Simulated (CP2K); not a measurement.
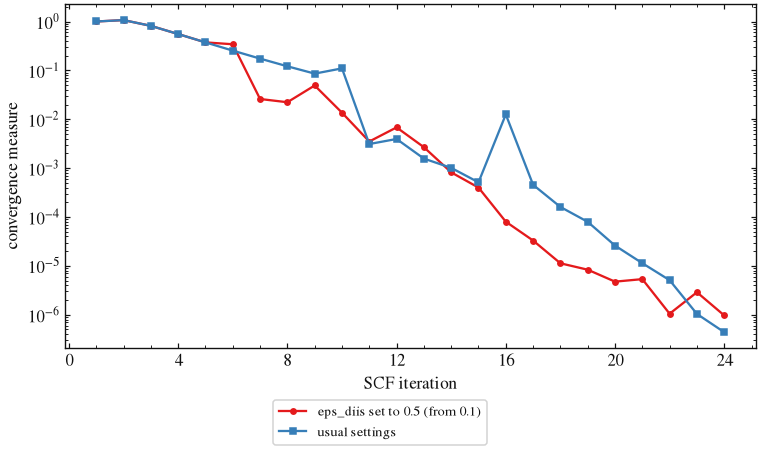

Two SCF runs that differ in one setting.
The run: an isomer of formula BH₃OSiZn, by RHF AM1 in CP2K 2026.2.

How did each SCF end?

Answer. “eps_diis set to 0.5 (from 0.1)” converged in 24 iterations. “usual settings” converged in 24 iterations. CP2K mixes the density linearly, with weight alpha, until the error falls below EPS_DIIS, and only then turns to DIIS. That happens at step 10 with the usual settings and at step 6 in the changed run. Both end at the same energy within 1 meV.

Run times: two timed runs behind this (inputs of 7 atoms) took 0.44 s of wall time each, on one thread of Arm Neoverse N1. The hosts were shared with other jobs, which can slow a run.
